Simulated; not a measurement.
# Ba: a trial structure relaxed

Where does Ba go from the start given, lonsdaleite type (P6_3/mmc, No. 194)?

Program: an electronic-structure code. Level of theory: DFT r2SCAN, scalar-relativistic, plane waves, PAW. These are calculated values, not measurements.

### 1 Starting point

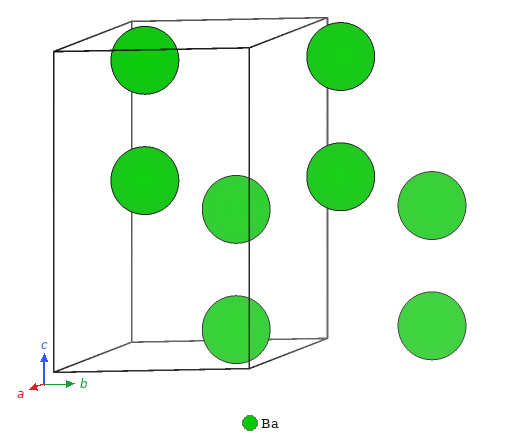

The starting structure, seen slightly off an axis (barium green). 1×2×1 cells are drawn.

As a file:

```xyz
4
Lattice="5.6991 0.0000 0.0000 -2.8495 4.9356 0.0000 0.0000 0.0000 9.4035" Properties=species:S:1:pos:R:3 pbc="T T T"
Ba    0.0000    3.2904    4.1140
Ba    2.8495    1.6452    8.8158
Ba    2.8495    1.6452    5.2895
Ba    0.0000    3.2904    0.5877
```

### 2 A first look at the start

input.yaml

```yaml
crystal:
  lattice:
    - [5.6990909697, 0.0, 0.0]
    - [-2.8495454848, 4.9355575583, 0.0]
    - [0.0, 0.0, 9.4035001]
  atoms:
    - { symbol: Ba, position: [0.3333333333, 0.6666666667, 0.4375] }
    - { symbol: Ba, position: [0.6666666667, 0.3333333333, 0.9375] }
    - { symbol: Ba, position: [0.6666666667, 0.3333333333, 0.5625] }
    - { symbol: Ba, position: [0.3333333333, 0.6666666667, 0.0625] }
basis:
  ecutwfc: 500
kpoints:
  mp_grid: { grid: [6, 6, 2] }
hamiltonian:
  xc: r2scan
scf:
  occupations: { method: gaussian, width: 0.1 }
  lower_state_search: "off"
output:
  forces: true
  stress: true
  eigenvalues: true
```

What it wrote (excerpt; [...] marks lines left out):

```text
Warning: RAYON_NUM_THREADS=1 ignored (pool sized by the plan → 1); use --threads N
[...]
Pseudopotentials: kind: paw
Pseudopotential: Ba, paw, valence charge 10, recommended cutoff 500 eV (meta_gga), Ba.paw
Functional definition: r2SCAN
[...]
Crystal: 4 atoms, lattice volume = 264.503 Å³
Basis set: ecut = 500 eV, 6701 PW (Γ), exchange–correlation on 180×180×288 points (64 copies of the dense FFT grid, shifted against one another)
Bands: 24, of which v1, the nominal top of the filled ones, is band 20 counted from 1 (19 counted from 0)
Symmetry: 24 space group operations
Space group: P63/mmc (ITA 194), of the structure as read, at distance tolerance 6.4e-5 Å
k-points: 14 of 72
[...]
SCF iter   1: F=-23854.108051 eV  HF=-23853.787841 eV  |F-HF|=3.20e-1  |Δ(HF+E_count)|=         —  Δρ=5.59e-3  dr2=1.43e-1  dr2_τ=9.70e-3  ethr=1.77e-3  ⟨swp⟩=12.6  Hψ=2482  notcnv=0
[...]
SCF iter   8: F=-23854.181034 eV  HF=-23854.181034 eV  |F-HF|=1.08e-8  |Δ(HF+E_count)|=   1.08e-6  Δρ=3.28e-6  dr2=6.80e-8  dr2_τ=1.52e-9  ethr=2.50e-10  ⟨swp⟩=8.3  Hψ=2051  notcnv=0
[...]
SCF converged after 8 iterations
Free energy (F): -23854.181034 eV
[...]
E sigma→0 (E₀):  -23854.163204 eV
Entropy (-TS):   -0.035661 eV (-8.915 meV/atom)
Fermi energy:    5.240080 eV
[...]
--- Forces (eV/Å), atoms counted from 1 ---
  atom   1  Ba    -0.00000000    -0.00000000    -0.14668763
  atom   2  Ba     0.00000000     0.00000000    -0.14668763
  atom   3  Ba     0.00000000     0.00000000     0.14668763
  atom   4  Ba    -0.00000000    -0.00000000     0.14668763
[...]
--- Stress (GPa, compression-positive) ---
       -1.088931      -0.000000       0.000000
        0.000000      -1.088931       0.000000
        0.000000       0.000000      -0.916863
  P = ⅓ Tr σ = -1.0316 GPa (-10.316 kbar)
--- Band table (eV; the first three rows and the last of 14) ---
  k-point 0: bands = ["-25.3167", "-25.2168", "-24.9817", "-24.8752", "-10.4995", "-10.4995", "-10.4010", "-10.4010", "-10.3628", "-10.3502", "-9.5339", "-9.5339", "-9.5309", "-9.5189", "-9.4189", "-9.4189", "3.0453", "4.8411", "4.9554", "5.1242", "5.1242", "5.9830", "5.9830", "6.1716"]
[...]
```

Run time: 13 s. Hardware: 1 thread of an x86-64 CPU, shared host; peak memory 1.2 GiB.

The probe gives pressure -1.0 GPa, largest force 0.15 eV/Å, gap on this mesh none (metal). The gap decides the next run's mesh: 9×9×6 points.

### 3 Relaxing cell and atoms

input.yaml: that of step 2 with these lines changed.

```diff
@@ -13,3 +13,3 @@
 kpoints:
-  mp_grid: { grid: [6, 6, 2] }
+  mp_grid: { grid: [9, 9, 6] }
 hamiltonian:
@@ -18,3 +18,2 @@
   occupations: { method: gaussian, width: 0.1 }
-  lower_state_search: "off"
 output:
@@ -23 +22,6 @@
   eigenvalues: true
+relax:
+  adjacent_minimum: "off"
+  f_tol: 0.01
+  max_steps: 80
+  cell: { stress_tol: 0.05 }
```

What it wrote:

```text
Warning: RAYON_NUM_THREADS=1 ignored (pool sized by the plan → 1); use --threads N
Engine: dft, x86_64-unknown-linux-gnu
Pseudopotentials: kind: paw
Pseudopotential: Ba, paw, valence charge 10, recommended cutoff 500 eV (meta_gga), Ba.paw
Functional definition: r2SCAN
  parameter k0 = 0.174
  parameter k1 = 0.065
  parameter a1 = 4.9479
  exchange = r2scan_x(k0 = k0, k1 = k1, a1 = a1)
  correlation = r2scan_c
Crystal: 4 atoms, lattice volume = 264.503 Å³
Basis set: ecut = 500 eV, 6701 PW (Γ), exchange–correlation on 180×180×288 points (64 copies of the dense FFT grid, shifted against one another)
Bands: 24, of which v1, the nominal top of the filled ones, is band 20 counted from 1 (19 counted from 0)
Symmetry: 24 space group operations
Space group: P63/mmc (ITA 194), of the structure as read, at distance tolerance 6.4e-5 Å
k-points: 48 of 486
Non-local potential: Ba, projectors of the file, l = 0: 3, l = 1: 2, l = 2: 2, l = 3: 2
PAW form: soft (Blöchl's): semilocal exchange-correlation on the pseudo side does not see the compensation charge
PAW frozen core: Ba, regenerated for the run's functional (the file was generated under x = pbe(κ = 0.804, μ = 0.2195149727645171), c = pbe(β = 0.06672455060314922))
PAW one-centre angular grid: Ba, 302 points (default); XC on 160 Gauss nodes
Initial density: superposition of atomic densities (neutral atoms: chi_scale 0, normalization atom), corrected by the library's trained network
Initial wavefunctions: pseudopotential atomic-orbital guess
Functional: x = r2scan, c = r2scan; τ floored in thin density (d = 2e-4 eV/Å³)
SCF iter   1: F=—  HF=-23853.799389 eV  |F-HF|=—  |Δ(HF+E_count)|=         —  Δρ=5.50e-3  dr2=1.32e-1  dr2_τ=9.67e-3  ethr=1.77e-3  ⟨swp⟩=12.7  Hψ=8560  notcnv=0
preconditioner: auto → Kerker (q_TF=auto, 1.991 Å⁻¹)  [metal: Δε(μ)=0.025 eV  Ē_g=1.248 eV  σ=0.100 eV  W_gap=0.14  n_scr=34 (ndim 8)  ℏωp=6.5 eV  f_vac=0.000  D(μ)=6.48/eV (n_scr^D=36)]
SCF iter   2: F=—  HF=-23854.186602 eV  |F-HF|=—  |Δ(HF+E_count)|=   3.87e-1  Δρ=3.70e-3  dr2=7.89e-2  dr2_τ=1.18e-3  ethr=3.31e-4  ⟨swp⟩=2.6  Hψ=2539  notcnv=0
SCF iter   3: F=—  HF=-23854.193700 eV  |F-HF|=—  |Δ(HF+E_count)|=   7.10e-3  Δρ=9.53e-4  dr2=9.92e-3  dr2_τ=1.14e-4  ethr=1.97e-4  ⟨swp⟩=2.2  Hψ=2115  notcnv=0
SCF iter   4: F=—  HF=-23854.194332 eV  |F-HF|=—  |Δ(HF+E_count)|=   6.32e-4  Δρ=3.21e-4  dr2=9.27e-4  dr2_τ=3.91e-6  ethr=2.48e-5  ⟨swp⟩=2.9  Hψ=1906  notcnv=0
SCF iter   5: F=—  HF=-23854.194590 eV  |F-HF|=—  |Δ(HF+E_count)|=   2.58e-4  Δρ=1.07e-4  dr2=9.39e-5  dr2_τ=3.40e-7  ethr=2.32e-6  ⟨swp⟩=3.0  Hψ=2137  notcnv=0
SCF iter   6: F=—  HF=-23854.194830 eV  |F-HF|=—  |Δ(HF+E_count)|=   2.40e-4  Δρ=5.29e-5  dr2=2.93e-5  dr2_τ=3.76e-7  ethr=2.35e-7  ⟨swp⟩=3.4  Hψ=2134  notcnv=0
SCF iter   7: F=—  HF=-23854.194863 eV  |F-HF|=—  |Δ(HF+E_count)|=   3.29e-5  Δρ=1.58e-5  dr2=1.59e-6  dr2_τ=1.08e-8  ethr=7.32e-8  ⟨swp⟩=3.3  Hψ=2152  notcnv=0
SCF iter   8: F=—  HF=-23854.194864 eV  |F-HF|=—  |Δ(HF+E_count)|=   1.40e-6  Δρ=3.78e-6  dr2=1.14e-7  dr2_τ=2.30e-9  ethr=3.99e-9  ⟨swp⟩=2.2  Hψ=1943  notcnv=0
SCF iter   9: F=-23854.194864 eV  HF=-23854.194864 eV  |F-HF|=5.36e-9  |Δ(HF+E_count)|=   2.75e-8  Δρ=1.34e-6  dr2=1.18e-8  dr2_τ=5.59e-11  ethr=2.50e-10  ⟨swp⟩=10.2  Hψ=6345  notcnv=0
SCF 1 converged in 9 iterations: F = -23854.194864 eV  dr2 = 1.18e-8
relax step   1: F+E_penalty+E_count = -23854.19486429 eV  Δ(F+E_penalty+E_count) = +0.000e0 eV  max|allowed force component| = 1.662e-1 eV/Å  Δτ_max = 0.0000 Å  P = -1.028 GPa  Ω = 264.503 Å³  (9 SCF iters, dr2 threshold 1.00e-7 eV, accepted)
[... from here on, the SCF cycles and remarks between the steps are left out ...]
relax step   2: F+E_penalty+E_count = -23854.32782074 eV  Δ(F+E_penalty+E_count) = -1.330e-1 eV  max|allowed force component| = 6.514e-3 eV/Å  Δτ_max = 0.0543 Å  P = -0.866 GPa  Ω = 251.218 Å³  energy of the carried Pulay correction = +7.822e-5 eV  (7 SCF iters, dr2 threshold 4.00e-7 eV, accepted)
relax step   3: F+E_penalty+E_count = -23854.55271386 eV  Δ(F+E_penalty+E_count) = -2.249e-1 eV  max|allowed force component| = 1.653e-1 eV/Å  Δτ_max = 0.0198 Å  P = -0.340 GPa  Ω = 229.731 Å³  energy of the carried Pulay correction = +2.137e-4 eV  (8 SCF iters, dr2 threshold 4.00e-7 eV, accepted)
relax step   4: F+E_penalty+E_count = -23854.80394604 eV  Δ(F+E_penalty+E_count) = -2.512e-1 eV  max|allowed force component| = 2.074e-1 eV/Å  Δτ_max = 0.1136 Å  P = +0.458 GPa  Ω = 214.840 Å³  energy of the carried Pulay correction = +3.147e-4 eV  (7 SCF iters, dr2 threshold 4.00e-7 eV, accepted)
relax step   5: F+E_penalty+E_count = -23854.97482061 eV  Δ(F+E_penalty+E_count) = -1.709e-1 eV  max|allowed force component| = 1.607e-1 eV/Å  Δτ_max = 0.0129 Å  P = +1.016 GPa  Ω = 208.468 Å³  energy of the carried Pulay correction = +3.599e-4 eV  (7 SCF iters, dr2 threshold 4.00e-7 eV, accepted)
relax step   6: F+E_penalty+E_count = -23855.16093019 eV  Δ(F+E_penalty+E_count) = -1.861e-1 eV  max|allowed force component| = 5.736e-2 eV/Å  Δτ_max = 0.0618 Å  P = +1.082 GPa  Ω = 212.250 Å³  energy of the carried Pulay correction = +3.329e-4 eV  (7 SCF iters, dr2 threshold 4.00e-7 eV, accepted)
relax step   7: F+E_penalty+E_count = -23855.40120307 eV  Δ(F+E_penalty+E_count) = -2.403e-1 eV  max|allowed force component| = 1.052e-1 eV/Å  Δτ_max = 0.0478 Å  P = +1.259 GPa  Ω = 214.772 Å³  energy of the carried Pulay correction = +3.152e-4 eV  (9 SCF iters, dr2 threshold 4.00e-7 eV, accepted)
relax step   8: F+E_penalty+E_count = -23855.71464107 eV  Δ(F+E_penalty+E_count) = -3.134e-1 eV  max|allowed force component| = 1.842e-1 eV/Å  Δτ_max = 0.0521 Å  P = +1.413 GPa  Ω = 216.348 Å³  energy of the carried Pulay correction = +3.042e-4 eV  (7 SCF iters, dr2 threshold 4.00e-7 eV, accepted)
relax step   9: F+E_penalty+E_count = -23856.07739120 eV  Δ(F+E_penalty+E_count) = -3.628e-1 eV  max|allowed force component| = 2.856e-1 eV/Å  Δτ_max = 0.0415 Å  P = +1.545 GPa  Ω = 214.115 Å³  energy of the carried Pulay correction = +3.198e-4 eV  (8 SCF iters, dr2 threshold 4.00e-7 eV, accepted)
relax step  10: F+E_penalty+E_count = -23856.49339091 eV  Δ(F+E_penalty+E_count) = -4.160e-1 eV  max|allowed force component| = 1.904e-1 eV/Å  Δτ_max = 0.0939 Å  P = +1.746 GPa  Ω = 215.407 Å³  energy of the carried Pulay correction = +3.107e-4 eV  (9 SCF iters, dr2 threshold 4.00e-7 eV, accepted)
relax step  11: F+E_penalty+E_count = -23856.80627790 eV  Δ(F+E_penalty+E_count) = -3.129e-1 eV  max|allowed force component| = 9.065e-2 eV/Å  Δτ_max = 0.0745 Å  P = +1.574 GPa  Ω = 219.248 Å³  energy of the carried Pulay correction = +2.841e-4 eV  (10 SCF iters, dr2 threshold 4.00e-7 eV, accepted)
relax step  12: F+E_penalty+E_count = -23857.02697776 eV  Δ(F+E_penalty+E_count) = -2.207e-1 eV  max|allowed force component| = 1.056e-1 eV/Å  Δτ_max = 0.0247 Å  P = +1.341 GPa  Ω = 219.250 Å³  energy of the carried Pulay correction = +2.841e-4 eV  (9 SCF iters, dr2 threshold 4.00e-7 eV, accepted)
relax step  13: F+E_penalty+E_count = -23857.16011526 eV  Δ(F+E_penalty+E_count) = -1.331e-1 eV  max|allowed force component| = 4.119e-2 eV/Å  Δτ_max = 0.0038 Å  P = +0.711 GPa  Ω = 227.895 Å³  energy of the carried Pulay correction = +2.258e-4 eV  (7 SCF iters, dr2 threshold 4.00e-7 eV, accepted)
relax step  14: F+E_penalty+E_count = -23857.20202709 eV  Δ(F+E_penalty+E_count) = -4.191e-2 eV  max|allowed force component| = 8.622e-2 eV/Å  Δτ_max = 0.0039 Å  P = -0.133 GPa  Ω = 243.119 Å³  energy of the carried Pulay correction = +1.279e-4 eV  (8 SCF iters, dr2 threshold 4.00e-7 eV, accepted)
relax step  15: F+E_penalty+E_count = -23857.20707308 eV  Δ(F+E_penalty+E_count) = -5.046e-3 eV  max|allowed force component| = 4.191e-2 eV/Å  Δτ_max = 0.0243 Å  P = -0.053 GPa  Ω = 242.033 Å³  energy of the carried Pulay correction = +1.347e-4 eV  (7 SCF iters, dr2 threshold 4.00e-7 eV, accepted)
relax step  16: F+E_penalty+E_count = -23857.20864368 eV  Δ(F+E_penalty+E_count) = -1.571e-3 eV  max|allowed force component| = 5.852e-3 eV/Å  Δτ_max = 0.0113 Å  P = +0.022 GPa  Ω = 239.795 Å³  energy of the carried Pulay correction = +1.488e-4 eV  (7 SCF iters, dr2 threshold 1.10e-7 eV, accepted)
relax step  17: F+E_penalty+E_count = -23857.20871574 eV  Δ(F+E_penalty+E_count) = -7.206e-5 eV  max|allowed force component| = 4.790e-4 eV/Å  Δτ_max = 0.0014 Å  P = +0.002 GPa  Ω = 240.254 Å³  energy of the carried Pulay correction = +1.459e-4 eV  (6 SCF iters, dr2 threshold 6.98e-9 eV, accepted)
relax step  18: F+E_penalty+E_count = -23857.39203186 eV  Δ(F+E_penalty+E_count) = -1.833e-1 eV  max|allowed force component| = 3.166e-3 eV/Å  Δτ_max = 0.0000 Å  P = +0.606 GPa  Ω = 240.254 Å³  stress off target by 1.74e0 GPa  SCF on the basis re-selected at this cell (its energy is not comparable with the rows above)  (10 SCF iters)
relax step  19: F+E_penalty+E_count = -23857.44865127 eV  Δ(F+E_penalty+E_count) = -5.662e-2 eV  max|allowed force component| = 1.833e-3 eV/Å  Δτ_max = 0.0072 Å  P = +0.203 GPa  Ω = 251.547 Å³  energy of the carried Pulay correction = -1.320e-4 eV  (7 SCF iters, dr2 threshold 4.00e-7 eV, accepted)
relax step  20: F+E_penalty+E_count = -23857.45710887 eV  Δ(F+E_penalty+E_count) = -8.458e-3 eV  max|allowed force component| = 6.552e-2 eV/Å  Δτ_max = 0.0209 Å  P = +0.035 GPa  Ω = 258.655 Å³  energy of the carried Pulay correction = -2.136e-4 eV  (7 SCF iters, dr2 threshold 4.00e-7 eV, accepted)
relax step  21: F+E_penalty+E_count = -23857.46069106 eV  Δ(F+E_penalty+E_count) = -3.582e-3 eV  max|allowed force component| = 1.683e-2 eV/Å  Δτ_max = 0.0132 Å  P = +0.017 GPa  Ω = 257.896 Å³  energy of the carried Pulay correction = -2.061e-4 eV  (6 SCF iters, dr2 threshold 2.68e-7 eV, accepted)
relax step  22: F+E_penalty+E_count = -23857.46097582 eV  Δ(F+E_penalty+E_count) = -2.848e-4 eV  max|allowed force component| = 1.874e-3 eV/Å  Δτ_max = 0.0048 Å  P = +0.003 GPa  Ω = 257.875 Å³  energy of the carried Pulay correction = -2.066e-4 eV  (6 SCF iters, dr2 threshold 1.77e-8 eV, accepted)
relax step  23: F+E_penalty+E_count = -23857.46120044 eV  Δ(F+E_penalty+E_count) = -2.246e-4 eV  max|allowed force component| = 1.875e-3 eV/Å  Δτ_max = 0.0000 Å  P = +0.003 GPa  Ω = 257.875 Å³  stress off target by 7.13e-3 GPa  SCF on the basis re-selected at this cell (its energy is not comparable with the rows above)  (6 SCF iters)
basis re-selected at this cell: Δ(F+E_penalty+E_count) = -2.246e-4 eV, ΔP = +0.000 GPa vs the last step (what re-selecting the basis moved, of the pressure what is left beyond the Pulay correction that the steps carried, after the strain that the cell walked since its last selection, with what the two solves' SCF thresholds leave and, on support functions, any second-order correction that the steps lacked; it is no measure of the basis error at this ecutwfc). The dense FFT grid was sized anew with the basis: this SCF ran on 36×36×120 points, the steps before it on 32×32×108, so part of this shift can come from that change (see relax.cell in the input reference). This SCF's stress stands 7.13e-3 GPa from its target on what of the cell is left free (relax.cell.stress_tol is 5.00e-2 GPa) and its largest allowed force component is 1.88e-3 eV/Å (relax.f_tol is 1.00e-2 eV/Å): within both
SCF converged after 6 iterations
Free energy (F): -23857.461200 eV
Harris-Foulkes:  -23857.461200 eV  (|F-HF|=3.64e-12)
Internal energy: -23857.437789 eV  (E = F + TS)
E sigma→0 (E₀):  -23857.449494 eV
Entropy (-TS):   -0.023412 eV (-5.853 meV/atom)
Fermi energy:    5.748726 eV
--- Per-component energies (eV) ---
  E_band       = -371.946998
  E_kinetic    = 664.893309
  E_local      = -1543.757029  (includes V_loc(G=0)·N_el)
  E_nonlocal   = 223.264071
  E_hartree    = 487.473424
  E_xc         = -620.058335
  E_vxc        = -578.780209  (∫ρ·V_xc dr)
  E_paw        = -21006.341263  (= ΣΔE_a)
  E_vpaw       = -141.201707  (= ΣTr[D̂ρ^β])
  E_aug_tail   = -0.000003  (compensation charges beyond the density's cutoff)
  E_vtau       = 28.687673  (kinetic-family band-sum trace: ∫τ·v_τ [+ j·A + Jᵃ·Aᵃ] dr)
  E_ewald      = -2063.193627
  E_core_change = 0.281664  (= ΣΔE_core)
  E_smearing   = -0.023412  (= −TS)
  E_closure    = 0.000000  (closes the sum)
  Σ components = -23857.461200   (vs F -23857.461200, Δ=0.00e0)
--- Forces (eV/Å), atoms counted from 1 ---
  atom   1  Ba    -0.00000000    -0.00000000     0.00187539
  atom   2  Ba     0.00000000     0.00000000     0.00187539
  atom   3  Ba     0.00000000     0.00000000    -0.00187539
  atom   4  Ba    -0.00000000    -0.00000000    -0.00187539
  max |Σ_I F_I| component: 1.73e-18 eV/Å
--- Stress (GPa, compression-positive) ---
        0.007126      -0.000000       0.000000
       -0.000000       0.007126       0.000000
        0.000000       0.000000      -0.004342
  P = ⅓ Tr σ = 0.0033 GPa (0.033 kbar)
--- Band table (eV; the first three rows and the last of 48) ---
  k-point 0: bands = ["-24.3206", "-24.3047", "-24.2862", "-24.2700", "-9.3833", "-9.1937", "-9.0090", "-8.9078", "-8.9078", "-8.8871", "-8.8871", "-8.8694", "-8.8694", "-8.8483", "-8.8483", "-8.7993", "2.9353", "3.7764", "3.8426", "5.0103", "6.3215", "6.3943", "6.8026", "7.2671"]
  k-point 1: bands = ["-24.3199", "-24.3065", "-24.2843", "-24.2708", "-9.3750", "-9.2175", "-8.9839", "-8.9069", "-8.9069", "-8.8897", "-8.8897", "-8.8667", "-8.8667", "-8.8493", "-8.8493", "-8.8090", "2.9634", "3.5692", "4.0638", "4.9458", "6.3805", "6.4134", "6.7863", "7.2104"]
  k-point 2: bands = ["-24.3177", "-24.3104", "-24.2804", "-24.2730", "-9.3507", "-9.2651", "-8.9326", "-8.9043", "-8.9043", "-8.8949", "-8.8949", "-8.8615", "-8.8615", "-8.8520", "-8.8520", "-8.8369", "3.0464", "3.3573", "4.3174", "4.7812", "6.4641", "6.4985", "6.7721", "7.0618"]
  k-point 47: bands = ["-24.2724", "-24.2724", "-24.2390", "-24.2390", "-9.2307", "-9.2307", "-9.2016", "-9.2016", "-9.2007", "-9.2007", "-9.1274", "-9.1274", "-9.1111", "-9.1111", "-8.8308", "-8.8308", "5.7748", "5.7748", "5.9331", "5.9331", "6.0516", "6.0516", "6.0802", "6.0802"]
--- Relaxed structure (21 steps of the walk, 21 accepted, 2 SCFs on fresh bases) ---
  F+E_penalty+E_count = -23857.46120044 eV   max|allowed force component| = 1.875e-3 eV/Å   (the final SCF, on the basis selected at the relaxed cell)
  cell:  # Å, volume = 257.8751 Å³
    - [4.389462622982769, -2.22337172170018e-11, 0.0]
    - [-2.1947313114721294, 3.8013861404764713, 0.0]
    - [0.0, 0.0, 15.454539475089302]
  atoms:
    - { symbol: Ba, position: [0.3333333333333334, 0.6666666666666666, 0.37662005278124255] }
    - { symbol: Ba, position: [0.6666666666666667, 0.3333333333333333, 0.8766200527812432] }
    - { symbol: Ba, position: [0.6666666666666667, 0.3333333333333333, 0.6233799472187577] }
    - { symbol: Ba, position: [0.3333333333333334, 0.6666666666666666, 0.12337994721875743] }
```

It took 11 min on 1 thread of an x86-64 CPU, shared host; peak memory 1.4 GiB.

Step by step:

| step | energy from step 1 (eV/cell) | largest force component (eV/Å) | pressure (GPa) | volume (Å³) |
| --- | --- | --- | --- | --- |
| 1 | 0.0000 | 0.1662 | -1.03 | 264.50 |
| 2 | -0.1330 | 0.0065 | -0.87 | 251.22 |
| 3 | -0.3578 | 0.1653 | -0.34 | 229.73 |
| 4 | -0.6091 | 0.2074 | 0.46 | 214.84 |
| 5 | -0.7800 | 0.1607 | 1.02 | 208.47 |
| 6 | -0.9661 | 0.0574 | 1.08 | 212.25 |
| 7 | -1.2063 | 0.1052 | 1.26 | 214.77 |
| 8 | -1.5198 | 0.1842 | 1.41 | 216.35 |
| 9 | -1.8825 | 0.2856 | 1.55 | 214.11 |
| 10 | -2.2985 | 0.1904 | 1.75 | 215.41 |
| 11 | -2.6114 | 0.0906 | 1.57 | 219.25 |
| 12 | -2.8321 | 0.1056 | 1.34 | 219.25 |
| 13 | -2.9653 | 0.0412 | 0.71 | 227.89 |
| 14 | -3.0072 | 0.0862 | -0.13 | 243.12 |
| 15 | -3.0122 | 0.0419 | -0.05 | 242.03 |
| 16 | -3.0138 | 0.0059 | 0.02 | 239.79 |
| 17 | -3.0139 | 0.0005 | 0.00 | 240.25 |
| 18 | -3.1972 | 0.0032 | 0.61 | 240.25 |
| 19 | -3.2538 | 0.0018 | 0.20 | 251.55 |
| 20 | -3.2622 | 0.0655 | 0.04 | 258.65 |
| 21 | -3.2658 | 0.0168 | 0.02 | 257.90 |
| 22 | -3.2661 | 0.0019 | 0.00 | 257.88 |
| 23 | -3.2663 | 0.0019 | 0.00 | 257.88 |

Step 1 is the start. Steps 18, 23 each repeat the geometry before them on a plane-wave basis chosen anew, so the energy can jump there without any move.

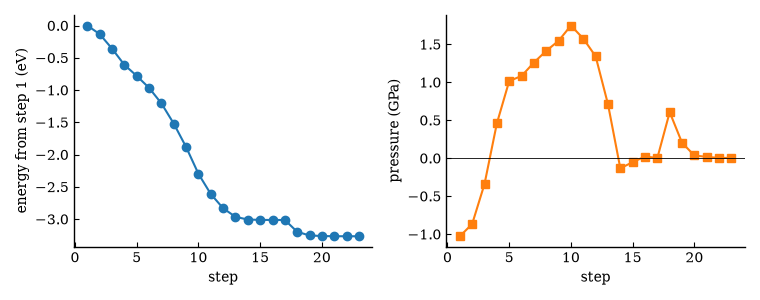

Energy and pressure along the relaxation.

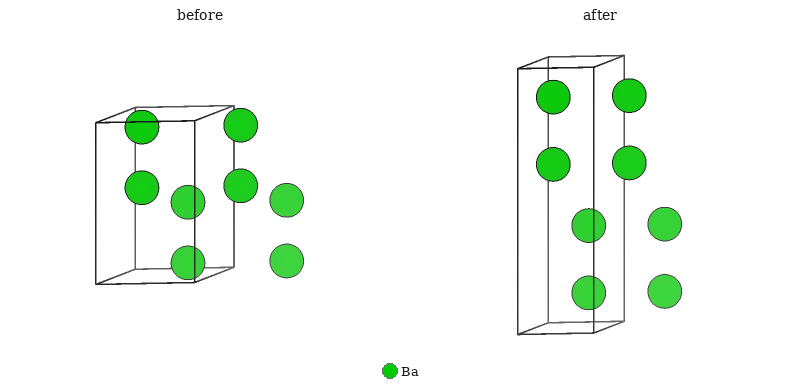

Before and after, at one scale.

|  | before | after | change |
| --- | --- | --- | --- |
| a (Å) | 5.699 | 4.389 | -23.0 % |
| b (Å) | 5.699 | 4.389 | -23.0 % |
| c (Å) | 9.404 | 15.455 | +64.3 % |
| volume (Å³/atom) | 66.13 | 64.47 | -2.5 % |
| shortest distance (Å) | 3.494 | 3.914 | +12.0 % |
| space group (0.01 Å) | P6_3/mmc | P6_3/mmc | same |

Forces and stress were held to the start's 24 operations: a distortion of lower symmetry was not tested.

(Part 1 of 2 ends here.)
